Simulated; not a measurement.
# Cl3FZr: molecular dynamics

The plan is to follow the molecule's vibrations and see whether its bonds hold. The start is relaxed first. Runs: 40 steps of 8 fs at constant energy, with velocities drawn for 300 K; 100 steps of 2 fs under a Langevin thermostat at 300 K; 100 steps of 2 fs under a Nosé-Hoover thermostat, set from 200 K to 50 K by a schedule.

Program: an electronic-structure code. Level of theory: RKS PBE/def2-SVP. These are calculated values, not measurements.

### Step 1. Starting point

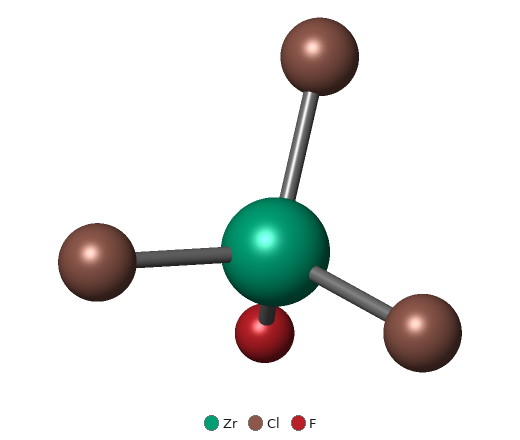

The starting structure, seen from a chosen angle (zirconium teal, chlorine brown, fluorine red).

Structure file:

```xyz
5

Zr    0.0000    0.0000    0.0000
Cl    0.0000    0.0000    2.5200
Cl    2.3764    0.0000   -0.8392
F    -0.9326    1.6157   -0.6593
Cl   -1.1869   -2.0563   -0.8392
```

### Step 2. Relaxing the start

File input.yaml:

```yaml
crystal:
  periodic: [false, false, false]
  atoms:
    - { symbol: Zr, position_ang: [0.0, 0.0, 0.0] }
    - { symbol: Cl, position_ang: [0.0, 0.0, 2.52] }
    - { symbol: Cl, position_ang: [2.3764, 0.0, -0.8392] }
    - { symbol: F, position_ang: [-0.9326, 1.6157, -0.6593] }
    - { symbol: Cl, position_ang: [-1.1869, -2.0563, -0.8392] }
basis:
  gaussian: { orbitals: def2-SVP }
hamiltonian:
  xc: pbe
relax:
  f_tol: 0.02
  max_steps: 40
```

Started as:

```
$ dft run input.yaml --threads 1 --pin off --max-ram 2048MiB --backend cpu --events-out ev --progress --plain --runs-dir out
```

What it wrote, cut to the lines that bear on the results:

```text
Warning: RAYON_NUM_THREADS=1 ignored (pool sized by the plan → 1); use --threads N
[...]
Functional definition: PBE
[...]
1011 factors; their error is unknown
[...]
mean field -41542.17455109 eV, -1526.6467564552 hartree, gradient 3.9e-5 eV, S^2 0.000000; 0 other end points of the search recorded, 0 dependent functions left out
[...]
reference -41542.17463079 eV, -1526.6467593842 hartree; 36, 36 occupied and 63, 63 virtual orbitals, 1011 factors
relax step   1: F+E_penalty+E_count = -41542.17455109 eV  Δ(F+E_penalty+E_count) = +0.000e0 eV  max|allowed force component| = 2.142e0 eV/Å  Δτ_max = 0.0000 Å  (26 SCF iters, accepted)
[...]
relax step   3: F+E_penalty+E_count = -41542.91675441 eV  Δ(F+E_penalty+E_count) = -3.053e-2 eV  max|allowed force component| = 6.957e-2 eV/Å  Δτ_max = 0.0296 Å  (29 SCF iters, accepted)
[...]
relax step   4: F+E_penalty+E_count = -41542.91698984 eV  Δ(F+E_penalty+E_count) = -2.354e-4 eV  max|allowed force component| = 5.361e-3 eV/Å  Δτ_max = 0.0031 Å  (29 SCF iters, accepted)
1011 factors; their error is unknown
mean field -41542.91698984 eV, -1526.6740405761 hartree, gradient 2.1e-5 eV, S^2 0.000000; 1 other end points of the search recorded, 0 dependent functions left out
[...]
reference -41542.91706848 eV, -1526.6740434662 hartree; 36, 36 occupied and 63, 63 virtual orbitals, 1011 factors
Total energy: -41542.91706848 eV, -1526.6740434662 hartree
Atom 0 at     0.014383    -0.023981     0.010243 Å, force    -0.002909     0.005361    -0.002076 eV/Å
Atom 1 at     0.004449    -0.007450     2.351875 Å, force     0.000408    -0.000584    -0.001232 eV/Å
Atom 2 at     2.219032    -0.007347    -0.779014 Å, force    -0.001084    -0.000591     0.000802 eV/Å
Atom 3 at    -0.878726     1.523001    -0.621425 Å, force     0.002665    -0.004535     0.001874 eV/Å
Atom 4 at    -1.102237    -1.924823    -0.779380 Å, force     0.000920     0.000348     0.000632 eV/Å
Dipole moment:    -0.001362     0.002380    -0.001005 e Å
```

It took 20 s on 1 thread of Arm Neoverse V1, shared host; peak memory 0.13 GiB.

The steps of the relaxation:

| step | energy from step 1 (eV) | largest force component (eV/Å) |
| --- | --- | --- |
| 1 | 0.0000 | 2.1419 |
| 2 | -0.7117 | 0.5955 |
| 3 | -0.7422 | 0.0696 |
| 4 | -0.7424 | 0.0054 |

Step 1 is the start.

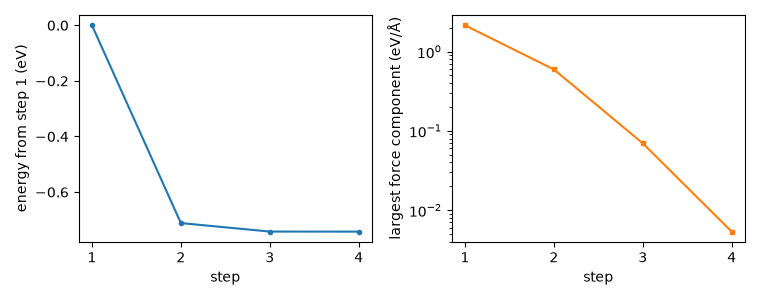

How energy and force went from step to step.

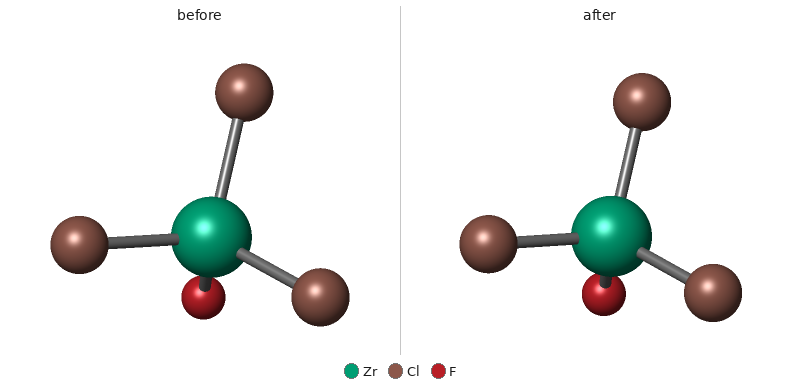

The structure before (left) and after (right), drawn at the same scale.

After: Bond lengths: Zr1–Cl2 2.342 Å, Zr1–Cl3 2.342 Å, Zr1–F4 1.895 Å, Zr1–Cl5 2.342 Å. Angles: Cl2–Zr1–Cl3 109.9°, Cl2–Zr1–F4 109.0°, Cl2–Zr1–Cl5 109.9°, Cl3–Zr1–F4 109.0°, Cl3–Zr1–Cl5 109.9°, F4–Zr1–Cl5 109.0°.

### Step 3. Run 1

40 steps of 8 fs at constant energy, with velocities drawn for 300 K, from the relaxed start.

File input.yaml:

```yaml
crystal:
  periodic: [false, false, false]
  atoms:
    - { symbol: Zr, position_ang: [0.014383, -0.023981, 0.010243] }
    - { symbol: Cl, position_ang: [0.004449, -0.00745, 2.351875] }
    - { symbol: Cl, position_ang: [2.219032, -0.007347, -0.779014] }
    - { symbol: F, position_ang: [-0.878726, 1.523001, -0.621425] }
    - { symbol: Cl, position_ang: [-1.102237, -1.924823, -0.77938] }
basis:
  gaussian: { orbitals: def2-SVP }
hamiltonian:
  xc: pbe
md:
  timestep: 8.0
  n_steps: 40
  ensemble: nve
  temperature: 300.0
  initial_velocities: maxwell_boltzmann
  seed: 421274
```

Started as:

```
$ dft run input.yaml --threads 1 --pin off --max-ram 2048MiB --backend cpu --events-out ev --progress --plain --runs-dir out
```

What it wrote, cut to the lines that bear on the results:

```text
Warning: RAYON_NUM_THREADS=1 ignored (pool sized by the plan → 1); use --threads N
[...]
Functional definition: PBE
[...]
1011 factors; their error is unknown
[...]
mean field -41542.91698983 eV, -1526.6740405756 hartree, gradient 2.6e-5 eV, S^2 0.000000; 0 other end points of the search recorded, 0 dependent functions left out
[...]
reference -41542.91706847 eV, -1526.6740434656 hartree; 36, 36 occupied and 63, 63 virtual orbitals, 1011 factors
md step     0: t =     0.00 fs  T =   300.0 K  F+E_penalty+E_count = -41542.91698983 eV  E_kin = 0.116334 eV  conserved = -41542.80065583 eV  (26 SCF iters)
[...]
md step    10: t =    80.00 fs  T =    47.5 K  F+E_penalty+E_count = -41542.80870036 eV  E_kin = 0.018402 eV  conserved = -41542.79029800 eV  (28 SCF iters)
[...]
md step    20: t =   160.00 fs  T =   247.1 K  F+E_penalty+E_count = -41542.89538018 eV  E_kin = 0.095806 eV  conserved = -41542.79957406 eV  (29 SCF iters)
[...]
md step    30: t =   240.00 fs  T =    64.2 K  F+E_penalty+E_count = -41542.81422945 eV  E_kin = 0.024894 eV  conserved = -41542.78933584 eV  (29 SCF iters)
[...]
md step    39: t =   312.00 fs  T =   178.9 K  F+E_penalty+E_count = -41542.86043392 eV  E_kin = 0.069372 eV  conserved = -41542.79106221 eV  (29 SCF iters)
[...]
md step    40: t =   320.00 fs  T =   230.8 K  F+E_penalty+E_count = -41542.88567988 eV  E_kin = 0.089517 eV  conserved = -41542.79616335 eV  (27 SCF iters)
Total energy: -41542.88575861 eV, -1526.6728928496 hartree
Atom 0 at     0.011134    -0.029018     0.029869 Å, force    -0.561745     0.860196    -0.142098 eV/Å
Atom 1 at    -0.024619     0.013211     2.371431 Å, force     0.032232    -0.030030     0.041009 eV/Å
Atom 2 at     2.157668    -0.028497    -0.820555 Å, force     0.485994    -0.003375    -0.087614 eV/Å
Atom 3 at    -0.831335     1.566585    -0.637536 Å, force     0.232263    -0.616533     0.250275 eV/Å
Atom 4 at    -1.028844    -1.934729    -0.799264 Å, force    -0.188744    -0.210259    -0.061572 eV/Å
Dipole moment:     0.013396    -0.044271     0.021173 e Å
```

Wall time 2.9 min (1 thread of Arm Neoverse V1, shared host); peak memory 0.13 GiB.

### Step 4. The trajectory

One step in 3; energies are changes from step 0:

| time (fs) | T (K) | potential energy change (meV/atom) | total energy change (meV/atom) |
| --- | --- | --- | --- |
| 0.0 | 300 | 0.0 | 0.00 |
| 24.0 | 207 | 7.8 | 0.66 |
| 48.0 | 180 | 9.4 | 0.10 |
| 72.0 | 86 | 17.6 | 1.01 |
| 96.0 | 98 | 16.3 | 0.66 |
| 120.0 | 126 | 14.9 | 1.40 |
| 144.0 | 176 | 10.9 | 1.32 |
| 168.0 | 199 | 9.6 | 1.79 |
| 192.0 | 184 | 10.9 | 1.86 |
| 216.0 | 121 | 15.9 | 2.00 |
| 240.0 | 64 | 20.6 | 2.26 |
| 264.0 | 64 | 20.2 | 1.97 |
| 288.0 | 69 | 20.5 | 2.58 |
| 312.0 | 179 | 11.3 | 1.92 |
| 320.0 | 231 | 6.3 | 0.90 |

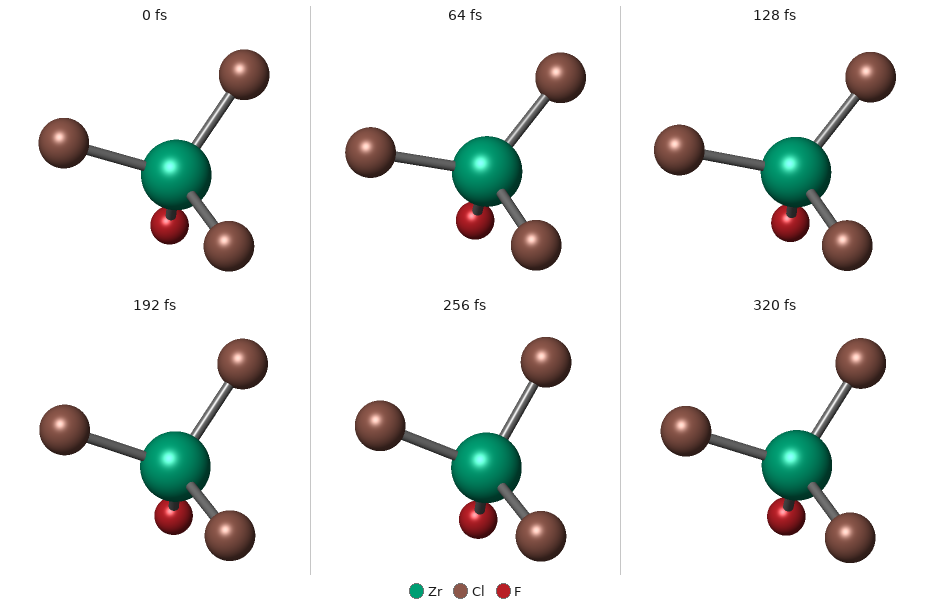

Six frames of the run, seen from a chosen angle. Sticks join atoms within a bonding distance in each frame.

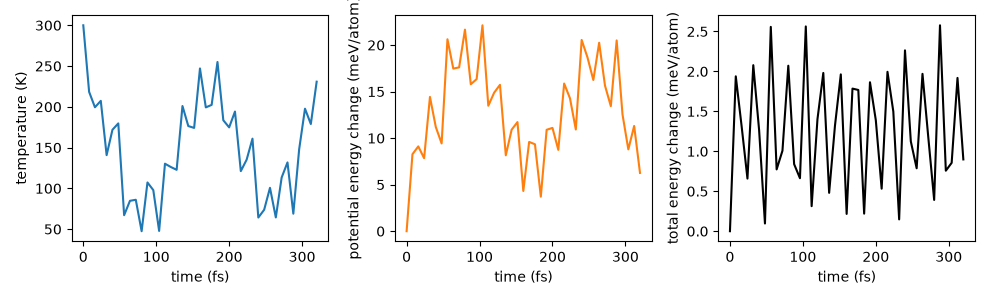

Traces against time; each panel has its own scale.

### Step 5. Snapshots as a file

Extended XYZ, with forces in eV/Å:

```xyz
5
time_fs=40.0 T=172 dE=0.0560
Zr    0.027   -0.079    0.002   -0.396    0.938   -0.311
Cl    0.027    0.005    2.349   -0.026   -0.038   -0.167
Cl    2.250    0.125   -0.737   -0.158   -0.206    0.021
F    -0.810    1.522   -0.677    0.339   -0.844    0.399
Cl   -1.226   -1.928   -0.766    0.242    0.150    0.059
5
time_fs=80.0 T=47 dE=0.1083
Zr    0.044   -0.110   -0.006   -0.775    1.557   -0.470
Cl    0.036    0.010    2.315   -0.031   -0.047    0.220
Cl    2.245    0.179   -0.700    0.270   -0.238   -0.150
F    -0.807    1.497   -0.690    0.456   -1.044    0.492
Cl   -1.274   -1.894   -0.744    0.081   -0.228   -0.092
5
time_fs=120.0 T=126 dE=0.0744
Zr    0.041   -0.080   -0.012   -0.438    0.823   -0.241
Cl    0.028    0.003    2.337   -0.019   -0.040   -0.252
Cl    2.296    0.137   -0.713   -0.416   -0.200    0.041
F    -0.884    1.483   -0.665    0.500   -0.797    0.368
Cl   -1.268   -1.914   -0.750    0.372    0.214    0.084
5
time_fs=160.0 T=247 dE=0.0216
Zr    0.033   -0.035   -0.008   -0.316    0.278    0.055
Cl    0.009   -0.015    2.314    0.007   -0.001    0.295
Cl    2.242    0.022   -0.732    0.314   -0.009   -0.175
F    -0.942    1.474   -0.612    0.084    0.063   -0.033
Cl   -1.145   -1.893   -0.746   -0.089   -0.332   -0.142
5
time_fs=200.0 T=175 dE=0.0555
Zr   -0.003    0.030    0.005    0.901   -1.427    0.371
Cl   -0.007   -0.030    2.362   -0.005    0.066   -0.257
Cl    2.234   -0.099   -0.796   -0.470    0.189    0.160
F    -0.943    1.522   -0.588   -0.464    0.853   -0.372
Cl   -1.026   -1.949   -0.776    0.038    0.320    0.097
5
time_fs=240.0 T=64 dE=0.1028
Zr   -0.013    0.040    0.021    0.558   -1.224    0.589
Cl   -0.020   -0.029    2.355    0.011    0.049    0.195
Cl    2.130   -0.154   -0.823    0.552    0.203   -0.121
F    -0.883    1.557   -0.584   -0.718    1.224   -0.548
Cl   -0.915   -1.938   -0.786   -0.402   -0.252   -0.115
5
time_fs=280.0 T=132 dE=0.0672
Zr   -0.025    0.029    0.037    0.672   -0.794   -0.119
Cl   -0.024   -0.015    2.395   -0.001    0.045   -0.218
Cl    2.161   -0.126   -0.859   -0.339    0.200    0.277
F    -0.840    1.598   -0.618   -0.214    0.208   -0.097
Cl   -0.935   -1.976   -0.813   -0.119    0.342    0.157
5
time_fs=320.0 T=231 dE=0.0313
Zr    0.011   -0.029    0.030   -0.562    0.860   -0.142
Cl   -0.025    0.013    2.371    0.032   -0.030    0.041
Cl    2.158   -0.029   -0.821    0.486   -0.003   -0.088
F    -0.831    1.567   -0.637    0.232   -0.617    0.250
Cl   -1.029   -1.935   -0.799   -0.189   -0.210   -0.062
```

On run 1: The temperature starts at 300 K and averages 155 K in the second half, where it ranges from 64 to 255 K; a mean near half the start is what vibrations about a minimum give, since they share energy equally between motion and strain. The total energy strays from its start by at most 2.58 meV/atom, 22 % of the mean kinetic energy, which is poor: the step of 8 fs is too long for the fastest motion. The bonding pattern survives the run.

### Step 6. Run 2

100 steps of 2 fs under a Langevin thermostat at 300 K, starting from the last frame of an earlier run, with new velocities.

File input.yaml:

```yaml
crystal:
  periodic: [false, false, false]
  atoms:
    - { symbol: Zr, position_ang: [0.011134, -0.029018, 0.029869] }
    - { symbol: Cl, position_ang: [-0.024619, 0.013211, 2.371431] }
    - { symbol: Cl, position_ang: [2.157668, -0.028497, -0.820555] }
    - { symbol: F, position_ang: [-0.831335, 1.566585, -0.637536] }
    - { symbol: Cl, position_ang: [-1.028844, -1.934729, -0.799264] }
basis:
  gaussian: { orbitals: def2-SVP }
hamiltonian:
  xc: pbe
md:
  timestep: 2.0
  n_steps: 100
  ensemble: nvt_langevin
  temperature: 300.0
  initial_velocities: maxwell_boltzmann
  seed: 669435
  friction: 0.001
```

Started as:

```
$ dft run input.yaml --threads 1 --pin off --max-ram 2048MiB --backend cpu --events-out ev --progress --plain --runs-dir out
```

What it wrote, cut to the lines that bear on the results:

```text
Warning: RAYON_NUM_THREADS=1 ignored (pool sized by the plan → 1); use --threads N
[...]
Functional definition: PBE
[...]
1011 factors; their error is unknown
[...]
mean field -41542.88570273 eV, -1526.6728907959 hartree, gradient 5.8e-5 eV, S^2 0.000000; 0 other end points of the search recorded, 0 dependent functions left out
[...]
reference -41542.88578150 eV, -1526.6728936908 hartree; 36, 36 occupied and 63, 63 virtual orbitals, 1011 factors
md step     0: t =     0.00 fs  T =   240.0 K  F+E_penalty+E_count = -41542.88570273 eV  E_kin = 0.155112 eV  (26 SCF iters)
[...]
md step    12: t =    24.00 fs  T =   222.7 K  F+E_penalty+E_count = -41542.86299379 eV  E_kin = 0.143948 eV  (28 SCF iters)
[...]
md step    24: t =    48.00 fs  T =   214.3 K  F+E_penalty+E_count = -41542.84726985 eV  E_kin = 0.138494 eV  (29 SCF iters)
[...]
md step    36: t =    72.00 fs  T =   190.3 K  F+E_penalty+E_count = -41542.83507310 eV  E_kin = 0.122986 eV  (26 SCF iters)
[...]
md step    48: t =    96.00 fs  T =   158.2 K  F+E_penalty+E_count = -41542.81611901 eV  E_kin = 0.102274 eV  (29 SCF iters)
md step    49: t =    98.00 fs  T =   164.6 K  F+E_penalty+E_count = -41542.82420512 eV  E_kin = 0.106373 eV  (29 SCF iters)
```

### Step 7. The log goes on: dynamics from the last frame of an earlier run

Output, continued, cut to the lines that bear on the results:

```text
md step    50: t =   100.00 fs  T =   166.4 K  F+E_penalty+E_count = -41542.82510321 eV  E_kin = 0.107529 eV  (29 SCF iters)
[...]
md step    62: t =   124.00 fs  T =   273.2 K  F+E_penalty+E_count = -41542.87108630 eV  E_kin = 0.176578 eV  (29 SCF iters)
[...]
md step    74: t =   148.00 fs  T =   277.3 K  F+E_penalty+E_count = -41542.86842656 eV  E_kin = 0.179236 eV  (28 SCF iters)
[...]
md step    86: t =   172.00 fs  T =   277.5 K  F+E_penalty+E_count = -41542.87788533 eV  E_kin = 0.179334 eV  (28 SCF iters)
[...]
md step    98: t =   196.00 fs  T =   170.0 K  F+E_penalty+E_count = -41542.83221306 eV  E_kin = 0.109852 eV  (29 SCF iters)
[...]
md step    99: t =   198.00 fs  T =   171.3 K  F+E_penalty+E_count = -41542.82908540 eV  E_kin = 0.110740 eV  (28 SCF iters)
[...]
md step   100: t =   200.00 fs  T =   164.5 K  F+E_penalty+E_count = -41542.82051124 eV  E_kin = 0.106309 eV  (27 SCF iters)
Total energy: -41542.82058960 eV, -1526.6704979326 hartree
Atom 0 at     0.026686     0.007695    -0.031760 Å, force     0.439846    -0.525930    -0.149305 eV/Å
Atom 1 at     0.295942    -0.415208     2.214473 Å, force     0.007868     0.080108     0.756331 eV/Å
Atom 2 at     2.161648     0.064230    -0.921282 Å, force     0.400095    -0.053004    -0.218824 eV/Å
Atom 3 at    -0.721513     1.656230    -0.504036 Å, force    -0.555859     0.770345    -0.090703 eV/Å
Atom 4 at    -1.128199    -1.851089    -0.797676 Å, force    -0.291949    -0.271518    -0.297499 eV/Å
Dipole moment:    -0.087805     0.064935     0.010317 e Å
```

Run time: 7.4 min. Hardware: 1 thread of Arm Neoverse V1, shared host; peak memory 0.12 GiB.

### Step 8. The trajectory

One step in 4; energies are changes from step 0:

| time (fs) | T (K) | potential energy change (meV/atom) |
| --- | --- | --- |
| 0.0 | 240 | 0.0 |
| 8.0 | 198 | 7.2 |
| 16.0 | 117 | 16.7 |
| 24.0 | 223 | 4.5 |
| 32.0 | 200 | 6.8 |
| 40.0 | 153 | 12.7 |
| 48.0 | 214 | 7.7 |
| 56.0 | 164 | 14.1 |
| 64.0 | 74 | 23.2 |
| 72.0 | 190 | 10.1 |
| 80.0 | 144 | 16.5 |
| 88.0 | 79 | 23.9 |
| 96.0 | 158 | 13.9 |
| 104.0 | 137 | 16.4 |
| 112.0 | 106 | 20.1 |
| 120.0 | 251 | 3.2 |
| 128.0 | 215 | 8.3 |
| 136.0 | 167 | 13.6 |
| 144.0 | 239 | 4.7 |
| 152.0 | 236 | 8.4 |
| 160.0 | 203 | 13.9 |
| 168.0 | 303 | 0.8 |
| 176.0 | 219 | 7.6 |
| 184.0 | 139 | 17.1 |
| 192.0 | 157 | 12.6 |
| 200.0 | 164 | 13.0 |

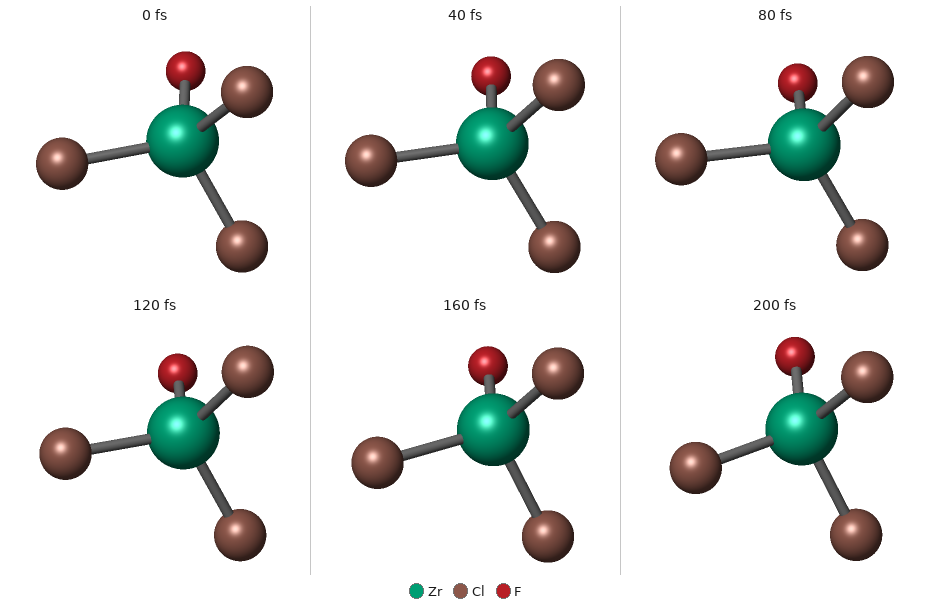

Six frames of the run, seen from a chosen angle. Sticks join atoms within a bonding distance in each frame.

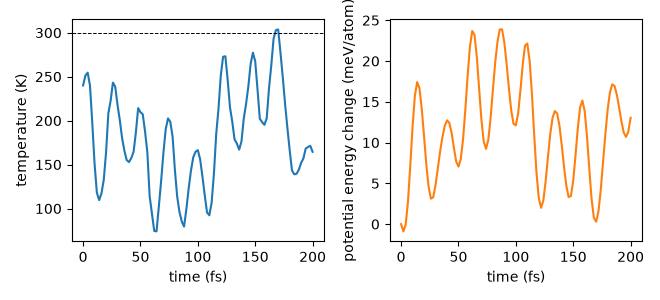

Time series of the run, each on its own scale. The dashed line is the set temperature.

### Step 9. Frames from the trajectory

Extended XYZ, with forces in eV/Å:

```xyz
5
time_fs=24.0 T=223 dE=0.0227
Zr    0.032   -0.051    0.045   -0.834   -0.513   -0.380
Cl   -0.004    0.038    2.355    0.054   -0.050    0.563
Cl    2.140    0.047   -0.844    0.858    0.004   -0.243
F    -0.846    1.493   -0.567   -0.225    0.334   -0.128
Cl   -1.094   -1.936   -0.850    0.147    0.226    0.188
5
time_fs=50.0 T=210 dE=0.0353
Zr    0.025   -0.095    0.042    0.357    0.468   -0.348
Cl    0.027    0.069    2.398    0.029   -0.174   -0.285
Cl    2.224    0.103   -0.900   -0.716   -0.142    0.364
F    -0.920    1.450   -0.523    0.161   -0.261    0.069
Cl   -1.163   -1.910   -0.883    0.169    0.109    0.200
5
time_fs=76.0 T=199 dE=0.0516
Zr    0.053   -0.126    0.022   -0.288    1.009    0.233
Cl    0.077    0.062    2.389    0.045   -0.232   -0.442
Cl    2.213    0.131   -0.897   -0.229   -0.123    0.090
F    -0.980    1.397   -0.484    0.409   -0.402    0.080
Cl   -1.210   -1.867   -0.884    0.063   -0.252    0.039
5
time_fs=100.0 T=166 dE=0.0606
Zr    0.076   -0.117    0.019   -0.793   -0.027   -0.085
Cl    0.129    0.005    2.330    0.063   -0.128    0.509
Cl    2.184    0.139   -0.874    0.679    0.004   -0.315
F    -0.977    1.357   -0.470   -0.057    0.417   -0.136
Cl   -1.224   -1.852   -0.865    0.109   -0.266    0.028
5
time_fs=124.0 T=273 dE=0.0146
Zr    0.067   -0.097    0.009   -0.396    0.696   -0.413
Cl    0.179   -0.092    2.340    0.006   -0.081    0.099
Cl    2.230    0.130   -0.905   -0.198   -0.108    0.052
F    -0.966    1.428   -0.506    0.423   -0.391    0.201
Cl   -1.228   -1.851   -0.855    0.165   -0.116    0.062
5
time_fs=150.0 T=267 dE=0.0266
Zr    0.051   -0.051   -0.025    0.631   -0.785    0.785
Cl    0.244   -0.232    2.363   -0.114    0.111   -0.809
Cl    2.243    0.106   -0.916   -0.418   -0.081    0.088
F    -0.895    1.478   -0.525   -0.314    0.603   -0.108
Cl   -1.213   -1.870   -0.831    0.216    0.152    0.044
5
time_fs=176.0 T=219 dE=0.0382
Zr    0.046   -0.026   -0.027   -0.658    1.083   -0.159
Cl    0.286   -0.349    2.284   -0.060    0.133   -0.070
Cl    2.189    0.086   -0.913    0.201   -0.083   -0.136
F    -0.831    1.638   -0.553    0.503   -1.120    0.470
Cl   -1.164   -1.869   -0.802    0.014   -0.013   -0.104
5
time_fs=200.0 T=164 dE=0.0652
Zr    0.027    0.008   -0.032    0.440   -0.526   -0.149
Cl    0.296   -0.415    2.215    0.008    0.080    0.756
Cl    2.162    0.064   -0.921    0.400   -0.053   -0.219
F    -0.722    1.656   -0.504   -0.556    0.770   -0.091
Cl   -1.128   -1.851   -0.798   -0.292   -0.272   -0.297
```

On run 2: Against a set 300 K the second half averages 198 K with a spread of 55 K; 11 meV/atom has gone into potential energy, and a thermostat that acts over some 1000 fs has not made it up in 200 fs. The bonds all hold.

(Part 1 of 2 ends here.)
